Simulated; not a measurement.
## BeNi (Pm-3m): converging a phonon calculation

Aim: how dense must the meshes and how high the cutoff be for the phonons of BeNi (Pm-3m)?

Main program and level: unnamed code; DFT PBEsol, scalar-relativistic, plane waves, PAW.

### 1. The starting structure

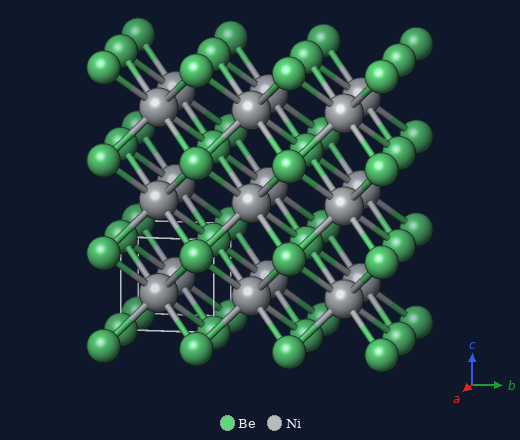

The starting structure, seen slightly off an axis (beryllium green, nickel light grey). 2×3×3 cells are drawn. Some periodic images of atoms are drawn too.

### 2. Tight relaxation

Phonons need a cell at rest on their own settings, so the relaxation is repeated with tight tolerances on forces and stress on the k mesh and occupations of the first response run.

input.yaml

```yaml
crystal:
  lattice:
    - [2.5832154353, 0.0, 0.0]
    - [0.0, 2.5832154353, 0.0]
    - [0.0, 0.0, 2.5832154353]
  atoms:
    - { symbol: Be, position: [0.0, 0.0, 0.0] }
    - { symbol: Ni, position: [0.5, 0.5, 0.5] }
kpoints:
  mp_grid: { grid: [16, 16, 16] }
hamiltonian:
  xc: pbesol
scf:
  occupations: { method: methfessel_paxton, width: 0.15 }
output:
  forces: true
  stress: true
  eigenvalues: true
relax:
  adjacent_minimum: "off"
  f_tol: 0.001
  max_steps: 60
  cell: { stress_tol: 0.01 }
```

Launch:

```
dft run input.yaml --threads 4 --pin off --max-ram 7168MiB --backend cpu --events-out ev --progress --plain --runs-dir out
```

Numbers of over 12 decimals in the logs are rounded to 6 here.

Output:

```text
Engine: dft, aarch64-unknown-linux-gnu
Pseudopotentials: kind: paw
Pseudopotential: Be, paw, valence charge 2, recommended cutoff 420 eV (normal), Be.paw
Pseudopotential: Ni, paw, valence charge 18, recommended cutoff 420 eV (normal), Ni.paw
Functional definition: PBEsol
  exchange = pbesol_x
  correlation = pbesol_c
Crystal: 2 atoms, lattice volume = 17.238 Å³
[...]
--- Relaxed structure (3 steps of the walk, 3 accepted, 1 SCFs on fresh bases) ---
  F+E_penalty+E_count = -5896.30279629 eV   max|allowed force component| = 2.687e-29 eV/Å   (the final SCF, on the basis selected at the relaxed cell)
  cell:  # Å, volume = 17.2354 Å³
    - [2.583097, 0.0, 0.0]
    - [0.0, 2.583097, 0.0]
    - [0.0, 0.0, 2.583097]
  atoms:
    - { symbol: Be, position: [0, 0, 0] }
    - { symbol: Ni, position: [0.5, 0.5, 0.5] }
[key lines of the parts left out:]
SCF converged after 7 iterations
Free energy (F): -5896.302796 eV
Fermi energy:    15.281887 eV
P = ⅓ Tr σ = 0.0012 GPa (0.012 kbar)
```

Wall time 4 s (4 threads of Arm Neoverse V1, shared host); peak memory 0.35 GiB.

This run has no spin polarisation, although Ni can carry a moment.

Little changed from the start: no atom moved by 0.005 Å and no cell edge by 0.1 %.

Numbers from this step:

```
pressure          : 0.001203 GPa
volume per atom   : 8.618 Å³
gap on the k-mesh : 0 eV
```

The forces vanish by symmetry and the pressure is 0.001 GPa, within the tolerances set. The cell now holds 8.62 Å³/atom.

### 3. Phonons on a q mesh

Stability and thermal properties need the whole zone. Linear response on a 4×4×4 q mesh gives force constants as far as a supercell of that size would.

input.yaml

```yaml
crystal:
  lattice:
    - [2.5830970184, 0.0, 0.0]
    - [0.0, 2.5830970184, 0.0]
    - [0.0, 0.0, 2.5830970184]
  atoms:
    - { symbol: Be, position: [0.0, 0.0, 0.0] }
    - { symbol: Ni, position: [0.5, 0.5, 0.5] }
kpoints:
  mp_grid: { grid: [16, 16, 16] }
hamiltonian:
  xc: pbesol
scf:
  occupations: { method: methfessel_paxton, width: 0.15 }
output:
  eigenvalues: true
phonons:
  method: dfpt
  qmesh: [4, 4, 4]
  temperatures: { t_max: 1000, t_step: 50 }
  qpath:
    path:
      - [[0.0, 0.0, 0.0], [0.0, 0.5, 0.0], [0.5, 0.5, 0.0], [0.0, 0.0, 0.0], [0.5, 0.5, 0.5], [0.0, 0.5, 0.0]]
      - [[0.5, 0.5, 0.5], [0.5, 0.5, 0.0]]
    npoints: 10
```

Output:

```text
[...]
Crystal: 2 atoms, lattice volume = 17.235 Å³
Basis set: ecut = 420 eV, 341 PW (Γ), exchange–correlation on 36×36×36 points (8 copies of the dense FFT grid, shifted against one another)
Bands: 14, of which v1, the nominal top of the filled ones, is band 10 counted from 1 (9 counted from 0)
Symmetry: 48 space group operations
k-points: 165 of 4096
[...]
SCF iter   1: F=—  HF=-5896.307659 eV  |F-HF|=—  |Δ(HF+E_count)|=         —  Δρ=1.81e-2  dr2=2.96e-2  ethr=1.77e-3  ⟨swp⟩=5.0  Hψ=11716  notcnv=0
[...]
SCF iter   7: F=-5896.302796 eV  HF=-5896.302796 eV  |F-HF|=1.82e-12  |Δ(HF+E_count)|=  5.46e-12  S|Δr|=    0.00e0  Δρ=3.79e-8  dr2=1.63e-13  ethr=1.00e-12  ⟨swp⟩=5.8  Hψ=9948  notcnv=0
SCF 1 converged in 7 iterations: F = -5896.302796 eV  dr2 = 1.63e-13
[...]
SCF iter   1: F=—  HF=-5896.302793 eV  |F-HF|=—  |Δ(HF+E_count)|=         —  Δρ=4.74e-7  dr2=1.95e-11  ethr=4.51e-8  ⟨swp⟩=3.0  Hψ=18411  notcnv=0
eigensolver tolerance schedule: the retry pair's looser diagonalisation over-reported the residual by 464019.63 of it (diagonalisation noise at an unbounded share of the residual, at the tolerance the schedule requests for it); recorded, not acted on — ethr = c·dr2/N_el stays at c = 1.0e-1
[...]
SCF iter   2: F=—  HF=-5896.302796 eV  |F-HF|=—  |Δ(HF+E_count)|=   3.41e-6  S|Δr|=    0.00e0  Δρ=4.15e-7  dr2=1.43e-11  ethr=1.00e-12  ⟨swp⟩=2.8  Hψ=4662  notcnv=0
SCF iter   3: F=-5896.302796 eV  HF=-5896.302796 eV  |F-HF|=8.19e-12  |Δ(HF+E_count)|=    0.00e0  S|Δr|=    0.00e0  Δρ=2.07e-7  dr2=3.41e-12  ethr=1.00e-12  ⟨swp⟩=2.3  Hψ=6438  notcnv=0
SCF 2 converged in 3 iterations: F = -5896.302796 eV  dr2 = 3.41e-12
phonons: the bands overlap, so this run is a metal and interpolates without the dipole-dipole term. If the crystal is really an insulator or semiconductor, its LO-TO splitting is missing
NSCF: frozen V_eff on 165 k-points
[...]
DFPT response loops at q = (0, 0, 0) (fractional): preconditioner auto → Kerker (q_TF=auto, 2.797 Å⁻¹) (partly filled bands, converged f_vac=0.000); β = 1.00, the filter's whole step (`scf.mixing.beta` (0.50) is not read by the response loops under this deck's `scf.mixing.preconditioner`; to damp them name `kerker` or `kerker_dos`, under which they read `scf.mixing.beta`, and type it under 1.00, their step now; both keys bind the ground state too); Broyden in place of MSR1
[...]
SCF converged after 7 iterations
[...]
Free energy (F): -5896.302796 eV
[...]
Internal energy: -5896.302547 eV  (E = F + TS)
E sigma→0 (E₀):  -5896.302734 eV
Entropy (-TS):   -0.000249 eV (-0.125 meV/atom)
Fermi energy:    15.281887 eV
[...]
--- Band table (eV; the first three rows and the last of 165) ---
  k-point 0: bands = [... 6 lower, 11.5693, 13.9405, 13.9405, 13.9405, 22.2453, 22.2453, 22.2453, 29.5879]
  k-point 1: bands = [... 6 lower, 11.5853, 13.8915, 13.8915, 13.9438, 21.7410, 22.3732, 22.3732, 29.6054]
  k-point 2: bands = [... 6 lower, 11.6312, 13.7570, 13.7570, 13.9532, 20.5695, 22.7449, 22.7449, 29.6579]
  k-point 164: bands = [... 6 lower, 10.5211, 14.5714, 14.5714, 20.9470, 20.9470, 20.9470, 21.4459, 21.4459]
--- Phonons (Γ-DFPT): 2 representative perturbations + reference (Σ response iterations 7) ---
  ASR residual: 2.716e-5 → 0.000e0 eV/Å²; symmetrization residual: 9.073e-7 eV/Å²
  ASR residual per site (eV/Å²): 2.04e-5 2.72e-5
  Γ frequencies (cm⁻¹): 0.00 0.00 0.00 499.06 499.06 499.06
--- Phonons (arbitrary-q DFPT): 10 irreducible q on the 4×4×4 mesh ---
  q = [0.0000, 0.0000, 0.0000] (star 1, of the zone-centre solve; hermiticity 2.54e-7, symmetrization 2.92e-12): -0.00 -0.00 0.00 499.06 499.06 499.06
  q = [0.0000, 0.0000, 0.2500] (star 6, 4 solved perturbations in 4032 linear systems a pass and spin channel, the states on 1296 of 4096 k-point pairs; hermiticity 3.82e-8, symmetrization 6.01e-13): 139.08 139.08 196.17 502.04 502.04 502.28
[...]
q = [0.0000, 0.2500, -0.5000] (star 12, 6 solved perturbations on 1296 of 4096 k-point pairs; hermiticity 8.44e-8, symmetrization 8.21e-15): 188.30 203.16 229.68 495.12 503.06 503.31
[...]
sum rule: each row above includes the acoustic sum rule's correction from the zone centre's row sums; it moved no ω² by more than (0.78 cm⁻¹)²
  mesh force constants: q→R imaginary residual 2.35e-18; ASR residual 2.716e-5 → 0.000e0 eV/Å²; symmetrization residual 1.243e-14 eV/Å²
  interpolated dispersion: 62 rows × 6 modes
  density of states and harmonic sums: on the 24×24×24 q-mesh, interpolated from the force constants of a 4×4×4 supercell (no non-analytic term)
  largest difference from the sums on the solved wave vectors: F 1.04e-2 eV, S 1.44e-5 and C_V 4.02e-6 eV/K
  zero-point energy: 0.130544 eV/cell   skipped modes (ω ≤ 0): 3   left out of the sums: 3.62e-5 of the cell's modes: C_V's classical limit lies that fraction below 3 k_B per atom; for a crystal, a wire or a layer, F and S can be off by more, and a phonons.interpolated_qmesh denser along its periods is the remedy for the sampling
```

The job ended after 4 min (4 threads; peak memory 1.7 GiB; 15 min of CPU time).

This step gave:

| Quantity | Value |
| --- | --- |
| sum-rule residual before enforcement | 2.72e-5 eV/Å² |
| lowest frequency on the path | 0 cm⁻¹ |
| point group | m-3m |
| highest frequency on the path or at a solved wavevector | 526.6 cm⁻¹ |
| mean frequency | 351 cm⁻¹ |
| Debye temperature (second moment) | 711 K |
| logarithmic mean frequency | 313.5 cm⁻¹ |
| highest optical mode at the zone centre (no LO-TO term) | 499.1 cm⁻¹ |
| lowest optical zone-centre mode | 499.1 cm⁻¹ |
| lowest mode on the q mesh (acoustic modes at Γ apart) | 139.1 cm⁻¹ |
| zero-point energy per atom | 65.27 meV |
| heat capacity at 300 K | 19.39 J/(mol atoms K) |
| vibrational entropy at 300 K | 17.89 J/(mol atoms K) |
| edges of the widest gap between branches, on path and mesh | 273.8, 480.8 cm⁻¹ |

Frequencies (cm⁻¹) solved at each irreducible wavevector; negative means imaginary. Frequencies by wavevector, by row:

```tsv
q in reciprocal lattice units	star	mode 1	mode 2	mode 3	mode 4	mode 5	mode 6
0 0 0	1	0	0	0	499.1	499.1	499.1
0 0 0.25	6	139.1	139.1	196.2	502	502	502.3
0 0 -0.5	3	197	197	273.8	506.4	506.4	526.6
0 0.25 0.25	12	139.8	172.7	233.9	494.9	499.7	513.3
0 0.25 -0.5	12	188.3	203.2	229.7	495.1	503.1	503.3
0 -0.5 -0.5	3	179.3	179.3	211	480.8	499.6	499.6
0.25 0.25 0.25	8	192.8	192.8	233.2	499.2	499.2	504
0.25 0.25 -0.5	12	203.2	224.9	230.4	494.8	503.8	504.5
0.25 -0.5 -0.5	6	229.2	231.3	231.3	498.4	503.4	503.4
-0.5 -0.5 -0.5	1	251.6	251.6	251.6	507.1	507.1	507.1
```

Interpolated from a 4×4×4 q mesh. Phonon branches along the path, in cm⁻¹:

```tsv
point	branch 1	branch 2	branch 3	branch 4	branch 5	branch 6
Γ	0	0	0	499	499	499
X	197	197	274	506	506	527
M	179	179	211	481	500	500
Γ	0	0	0	499	499	499
R	252	252	252	507	507	507
X	197	197	274	506	506	527
jump to R	252	252	252	507	507	507
M	179	179	211	481	500	500
```

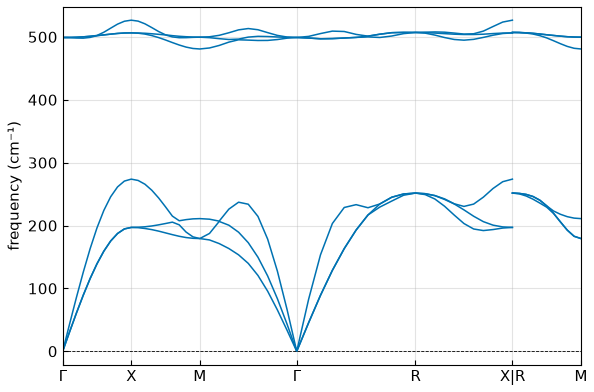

Phonon branches along the path.

Symmetry leaves 10 wavevectors to solve. The lowest mode among them, the acoustic zeros apart, lies at q = (0, 0, 0.25) and is real, 139 cm⁻¹.

### 4. Another q mesh, q mesh 2×2×2

The q mesh is changed to 2×2×2, to see how far the force constants must reach.

input.yaml, as its differences from that of step 3:

```diff
@@ -18,3 +18,3 @@
   method: dfpt
-  qmesh: [4, 4, 4]
+  qmesh: [2, 2, 2]
   temperatures: { t_max: 1000, t_step: 50 }
```

Output:

```text
[...]
Crystal: 2 atoms, lattice volume = 17.235 Å³
Basis set: ecut = 420 eV, 341 PW (Γ), exchange–correlation on 36×36×36 points (8 copies of the dense FFT grid, shifted against one another)
Bands: 14, of which v1, the nominal top of the filled ones, is band 10 counted from 1 (9 counted from 0)
Symmetry: 48 space group operations
k-points: 165 of 4096
[...]
SCF iter   1: F=—  HF=-5896.307659 eV  |F-HF|=—  |Δ(HF+E_count)|=         —  Δρ=1.81e-2  dr2=2.96e-2  ethr=1.77e-3  ⟨swp⟩=5.0  Hψ=11716  notcnv=0
[...]
SCF iter   7: F=-5896.302796 eV  HF=-5896.302796 eV  |F-HF|=1.82e-12  |Δ(HF+E_count)|=  5.46e-12  S|Δr|=    0.00e0  Δρ=3.79e-8  dr2=1.63e-13  ethr=1.00e-12  ⟨swp⟩=5.8  Hψ=9948  notcnv=0
SCF 1 converged in 7 iterations: F = -5896.302796 eV  dr2 = 1.63e-13
[...]
SCF iter   3: F=-5896.302796 eV  HF=-5896.302796 eV  |F-HF|=8.19e-12  |Δ(HF+E_count)|=    0.00e0  S|Δr|=    0.00e0  Δρ=2.07e-7  dr2=3.41e-12  ethr=1.00e-12  ⟨swp⟩=2.3  Hψ=6438  notcnv=0
SCF 2 converged in 3 iterations: F = -5896.302796 eV  dr2 = 3.41e-12
[...]
SCF converged after 7 iterations
[...]
Free energy (F): -5896.302796 eV
[...]
Internal energy: -5896.302547 eV  (E = F + TS)
E sigma→0 (E₀):  -5896.302734 eV
Entropy (-TS):   -0.000249 eV (-0.125 meV/atom)
Fermi energy:    15.281887 eV
[...]
--- Band table (eV; the first three rows and the last of 165) ---
  k-point 0: bands = [... 6 lower, 11.5693, 13.9405, 13.9405, 13.9405, 22.2453, 22.2453, 22.2453, 29.5879]
  k-point 1: bands = [... 6 lower, 11.5853, 13.8915, 13.8915, 13.9438, 21.7410, 22.3732, 22.3732, 29.6054]
  k-point 2: bands = [... 6 lower, 11.6312, 13.7570, 13.7570, 13.9532, 20.5695, 22.7449, 22.7449, 29.6579]
  k-point 164: bands = [... 6 lower, 10.5211, 14.5714, 14.5714, 20.9470, 20.9470, 20.9470, 21.4459, 21.4459]
[...]
ASR residual: 2.716e-5 → 0.000e0 eV/Å²; symmetrization residual: 9.073e-7 eV/Å²
  ASR residual per site (eV/Å²): 2.04e-5 2.72e-5
  Γ frequencies (cm⁻¹): 0.00 0.00 0.00 499.06 499.06 499.06
--- Phonons (arbitrary-q DFPT): 4 irreducible q on the 2×2×2 mesh ---
[...]
interpolated dispersion: 62 rows × 6 modes
[...]
```

The job ended after 40 s (4 threads; peak memory 0.78 GiB; 2.5 min of CPU time).

Numbers from this step:

```
mean frequency                                        : 351.4 cm⁻¹
lowest mode on the q mesh (acoustic modes at Γ apart) : 179.3 cm⁻¹
```

Frequencies (cm⁻¹) solved at each irreducible wavevector; negative means imaginary. Frequencies by wavevector, by row:

```tsv
q in reciprocal lattice units	star	mode 1	mode 2	mode 3	mode 4	mode 5	mode 6
0 0 0	1	0	0	0	499.1	499.1	499.1
0 0 -0.5	3	197	197	273.8	506.4	506.4	526.6
0 -0.5 -0.5	3	179.3	179.3	211	480.8	499.6	499.6
-0.5 -0.5 -0.5	1	251.6	251.6	251.6	507.1	507.1	507.1
```

Interpolated from a 2×2×2 q mesh, rough between the solved points. The phonon branches at the labelled points (cm⁻¹):

(Unchanged from step 3.)

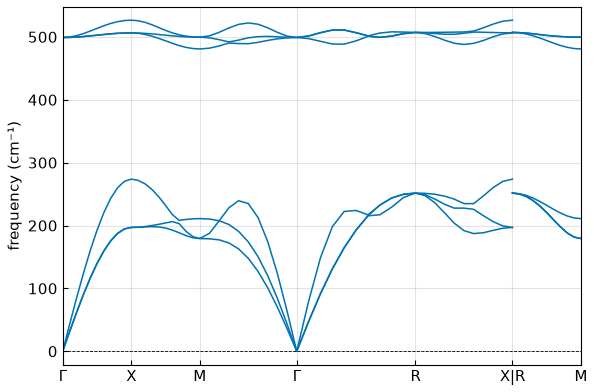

Phonon branches along the path.

The mean frequency is 351.4 cm⁻¹, +0.4 cm⁻¹ against the base run.

On this path the spectrum ends at 527 cm⁻¹ (at X). No branch goes imaginary on this path.

### 5. Another q mesh, k-mesh 18×18×18, q mesh 3×3×3

The q mesh is changed to 3×3×3, to see how far the force constants must reach; the k mesh is 18×18×18, against 16×16×16 in the base run, so that the q mesh divides it.

input.yaml, as its differences from that of step 4:

```diff
@@ -9,3 +9,3 @@
 kpoints:
-  mp_grid: { grid: [16, 16, 16] }
+  mp_grid: { grid: [18, 18, 18] }
 hamiltonian:
@@ -18,3 +18,3 @@
   method: dfpt
-  qmesh: [2, 2, 2]
+  qmesh: [3, 3, 3]
   temperatures: { t_max: 1000, t_step: 50 }
```

Output:

```text
[...]
Crystal: 2 atoms, lattice volume = 17.235 Å³
Basis set: ecut = 420 eV, 341 PW (Γ), exchange–correlation on 36×36×36 points (8 copies of the dense FFT grid, shifted against one another)
Bands: 14, of which v1, the nominal top of the filled ones, is band 10 counted from 1 (9 counted from 0)
Symmetry: 48 space group operations
k-points: 220 of 5832
[...]
k-point 219: bands = [... 6 lower, 10.5206, 14.5706, 14.5706, 20.9468, 20.9468, 20.9468, 21.4458, 21.4458]
[...]
ASR residual: 4.084e-5 → 0.000e0 eV/Å²; symmetrization residual: 9.824e-7 eV/Å²
  ASR residual per site (eV/Å²): 2.18e-5 4.08e-5
  Γ frequencies (cm⁻¹): 0.00 0.00 0.00 499.75 499.75 499.75
--- Phonons (arbitrary-q DFPT): 4 irreducible q on the 3×3×3 mesh ---
[...]
interpolated dispersion: 62 rows × 6 modes
[...]
[key lines of the parts left out:]
SCF converged after 7 iterations
Free energy (F): -5896.302453 eV
Fermi energy:    15.288910 eV
```

Wall time 2.5 min (4 threads); peak memory 2.3 GiB; 9.4 min of CPU time.

Frequencies (cm⁻¹) solved at each irreducible wavevector; negative means imaginary. Frequencies by wavevector, by row:

```tsv
q in reciprocal lattice units	star	mode 1	mode 2	mode 3	mode 4	mode 5	mode 6
0 0 0	1	0	0	0	499.8	499.8	499.8
0 0 0.3333	6	170.7	170.7	238.2	504.3	504.3	505.1
0 0.3333 0.3333	12	162	197	229.9	493.8	496.5	506.6
0.3333 0.3333 0.3333	8	228.8	228.8	232.6	495.9	502.6	502.6
```

The mean frequency is 350.7 cm⁻¹, -0.3 cm⁻¹ against the base run, whose k mesh differs too.

### 6. Another q mesh, k-mesh 18×18×18, q mesh 6×6×6

The q mesh is changed to 6×6×6, to see how far the force constants must reach; the k mesh is 18×18×18, against 16×16×16 in the base run, so that the q mesh divides it.

input.yaml, as its differences from that of step 5:

```diff
@@ -18,3 +18,3 @@
   method: dfpt
-  qmesh: [3, 3, 3]
+  qmesh: [6, 6, 6]
   temperatures: { t_max: 1000, t_step: 50 }
```

Output:

```text
[...]
Crystal: 2 atoms, lattice volume = 17.235 Å³
Basis set: ecut = 420 eV, 341 PW (Γ), exchange–correlation on 36×36×36 points (8 copies of the dense FFT grid, shifted against one another)
Bands: 14, of which v1, the nominal top of the filled ones, is band 10 counted from 1 (9 counted from 0)
Symmetry: 48 space group operations
k-points: 220 of 5832
[...]
k-point 219: bands = [... 6 lower, 10.5206, 14.5706, 14.5706, 20.9468, 20.9468, 20.9468, 21.4458, 21.4458]
[...]
ASR residual: 4.084e-5 → 0.000e0 eV/Å²; symmetrization residual: 9.824e-7 eV/Å²
  ASR residual per site (eV/Å²): 2.18e-5 4.08e-5
  Γ frequencies (cm⁻¹): 0.00 0.00 0.00 499.75 499.75 499.75
--- Phonons (arbitrary-q DFPT): 20 irreducible q on the 6×6×6 mesh ---
[...]
interpolated dispersion: 62 rows × 6 modes
[...]
[key lines of the parts left out:]
SCF converged after 7 iterations
Free energy (F): -5896.302453 eV
Fermi energy:    15.288910 eV
```

Wall time 18 min (4 threads); peak memory 3.9 GiB.

The mean frequency is 350.7 cm⁻¹, -0.3 cm⁻¹ against the base run, whose k mesh differs too.

### 7. The series together

Times are for 4 threads of Arm Neoverse V1, shared host. Results by setting:

```tsv
no.	q mesh	k-mesh	mean frequency (cm⁻¹)	lowest frequency on the path (cm⁻¹)	time	memory (GiB)
1	2×2×2	16×16×16	351.4	0	40 s	0.78
2	3×3×3	18×18×18	350.7	0	2.5 min	2.3
3	6×6×6	18×18×18	350.7	0	18 min	3.9
```

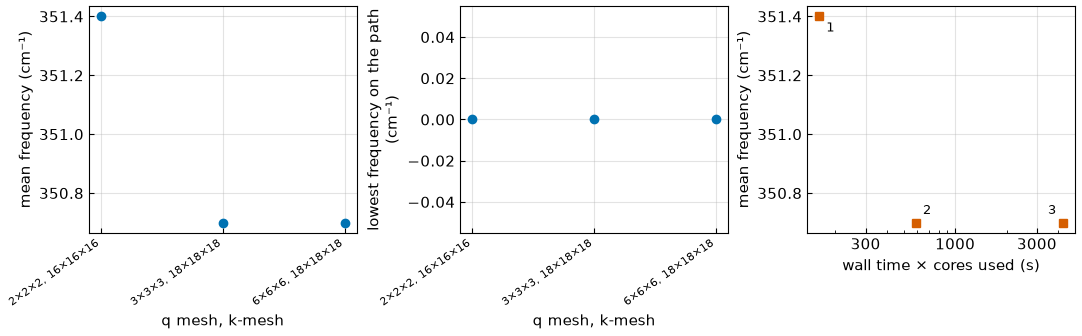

The series as plots; the last panel sets the first result against cost, with the runs numbered as in the table.

The runs together. The phonon density of states by wavenumber; read off at these points; values in 1/cm⁻¹/cell:

```tsv
wavenumber (cm⁻¹)	2×2×2, 16×16×16	3×3×3, 18×18×18	6×6×6, 18×18×18
25.0	7.0e-5	7.5e-5	8.0e-5
50.0	3.9e-4	4.0e-4	4.4e-4
75.0	9.7e-4	0.00102	0.0011
100.0	0.00198	0.00207	0.00219
125.0	0.00375	0.00394	0.00411
150.0	0.00720	0.00771	0.00809
175.0	0.0182	0.0198	0.0198
187.5	0.0449	0.0312	0.0360
200.0	0.0326	0.0336	0.0340
225.0	0.0347	0.0301	0.0357
232.5	0.0444	0.0512	0.0501
250.0	0.0108	0.0130	0.0107
275.0	2.5e-4	1.4e-4	1.2e-4
300.0	0	0	0
325.0	0	0	0
350.0	0	0	0
375.0	0	0	0
400.0	0	0	0
425.0	0	0	0
450.0	0	0	0
475.0	0	0	0
500.0	0.130	0.207	0.196
525.0	0.0160	-	-
```

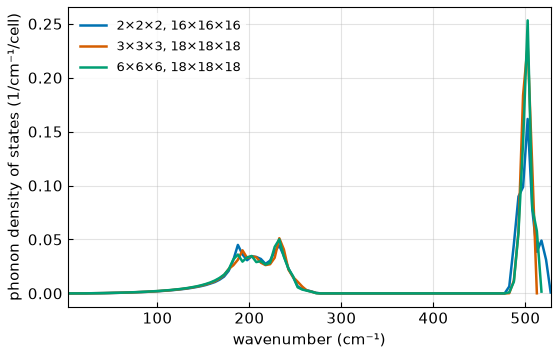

Phonon density of states, plotted against wavenumber.

The runs together, line C_V. Table of C_V by temperature; values in J/mol-atom/K:

```tsv
temperature (K)	2×2×2, 16×16×16	3×3×3, 18×18×18	6×6×6, 18×18×18
0	0	0	0
50	1.6	1.61	1.64
100	7.02	7.01	7.05
150	11.6	11.6	11.6
200	15.1	15.1	15.1
250	17.6	17.7	17.6
300	19.4	19.4	19.4
350	20.6	20.6	20.6
400	21.5	21.5	21.5
450	22.1	22.2	22.2
500	22.6	22.6	22.6
550	23.0	23.0	23.0
600	23.3	23.3	23.3
650	23.5	23.5	23.5
700	23.7	23.7	23.7
750	23.9	23.9	23.9
800	24.0	24.0	24.0
850	24.1	24.1	24.1
900	24.2	24.2	24.2
950	24.3	24.3	24.3
1000	24.3	24.3	24.3
```

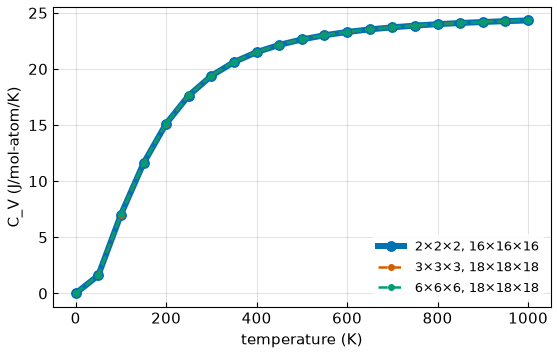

C_V against temperature.

[end of part 1 of 3]

[Logs are printed without paths, hosts, clocks, repeated set-up lines and the standing remarks that a program may print on its own settings, such as how far it seeks lower states.]

[Hosts, paths, dates, database ids (printed as entryN), source tags and the programs' standing remarks are cut or masked in the printed files.]
